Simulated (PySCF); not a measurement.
Ba: atomic calculation

Ba, configuration 1s2 2s2 2p6 3s2 3p6 3d10 4s2 4p6 4d10 5s2 5p6 5d1 6s1, multiplicity 3. Computed at this level: unrestricted TPSS, aug-cc-pVDZ-X2C, spin-free X2C-1e, Gaussian nucleus (PySCF).

### The program's output (extracts)
```
damping factor = 0
level_shift factor = 0
DIIS = <class 'pyscf.scf.diis.CDIIS'>
diis_start_cycle = 1
diis_space = 10
diis_damp = 0
SCF conv_tol = 1e-09
SCF conv_tol_grad = None
number electrons alpha = 29  beta = 27
XC functionals = TPSS
    J. Tao, J. P. Perdew, V. N. Staroverov, and G. E. Scuseria.,  Phys. Rev. Lett. 91, 146401 (2003)
    J. P. Perdew, J. Tao, V. N. Staroverov, and G. E. Scuseria.,  J. Chem. Phys. 120, 6898 (2004)
    J. Tao, J. P. Perdew, V. N. Staroverov, and G. E. Scuseria.,  Phys. Rev. Lett. 91, 146401 (2003)
    J. P. Perdew, J. Tao, V. N. Staroverov, and G. E. Scuseria.,  J. Chem. Phys. 120, 6898 (2004)
cycle= 1 E= -8134.36130363063  delta_E= -0.00189  |g|= 0.0097  |ddm|= 0.841
cycle= 2 E= -8134.36142572399  delta_E= -0.000122  |g|= 0.00524  |ddm|= 0.174
cycle= 3 E= -8134.36146692363  delta_E= -4.12e-05  |g|= 0.000285  |ddm|= 0.0745
cycle= 4 E= -8134.36146847484  delta_E= -1.55e-06  |g|= 0.000149  |ddm|= 0.0072
cycle= 5 E= -8134.3614690801  delta_E= -6.05e-07  |g|= 1.25e-05  |ddm|= 0.00736
cycle= 6 E= -8134.36146908204  delta_E= -1.95e-09  |g|= 8.31e-07  |ddm|= 0.000625
cycle= 7 E= -8134.36146908205  delta_E= -5.46e-12  |g|= 9.63e-08  |ddm|= 3.74e-05
converged SCF energy = -8134.36146908205  <S^2> = 2.0003316  2S+1 = 3.0002211
```

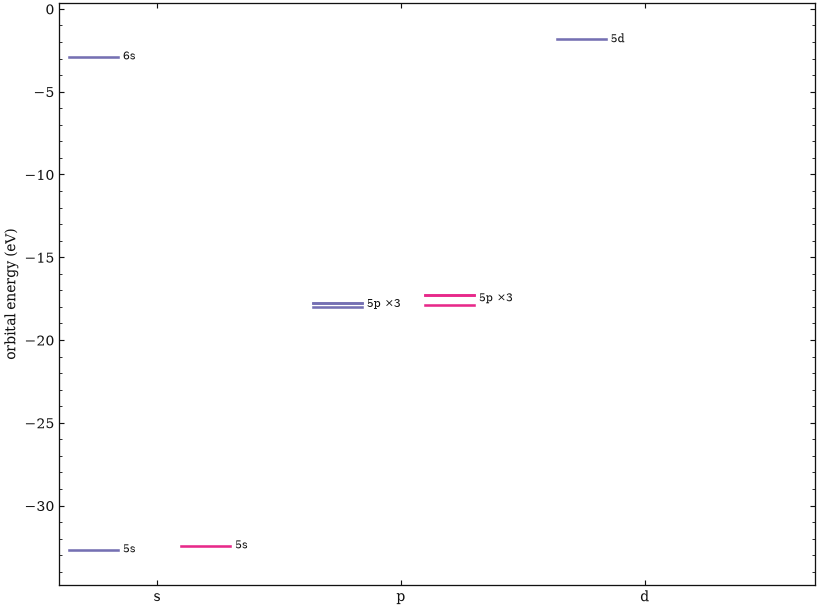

Figure 1. Orbital energies of the mean field, from the top down to −32.7 eV, by angular momentum, α spin at the left of each column and β at the right; ×n counts the orbitals under one label. Empty levels that the record names by l alone aren't drawn. The highest filled orbital is 5d α at −1.82 eV, the lowest empty one s β at −2.05 eV.

### Input
```python
from pyscf import gto, scf, dft, mp, cc
import basis_set_exchange as bse
mol = gto.M(atom="Ba 0 0 0", charge=0, spin=2, symmetry="D2h",
            basis=gto.basis.parse(bse.get_basis("aug-cc-pVDZ-X2C", elements=["Ba"], fmt="nwchem")),
            nucmod="G")
mf = dft.UKS(mol, xc="TPSS").sfx2c1e()
mf.irrep_nelec = {'Ag': (10, 9), 'B1g': (3, 2), 'B2g': (2, 2), 'B3g': (2, 2), 'B1u': (4, 4), 'B2u': (4, 4), 'B3u': (4, 4)}
mf.kernel()
```

The script is an equivalent of what the driver set up; the driver started from orbitals of its own, so the log can be shorter than this script's would be, and it computed the properties (radii, ⟨L²⟩, response) afterwards. It held the occupations shell by shell, which the script's counts by irreducible representation don't always enforce.

### Results in brief

```
      quantity                      value
       outcome                  converged
  total energy         −8134.3615 hartree
          ⟨S²⟩                      2.000
          ⟨L²⟩                       6.02
SCF iterations                          7
      hardware  1 CPU thread, shared host
      CPU time    3.2 s (integrals apart)
```

### Remarks

This is not the ground configuration of the species.
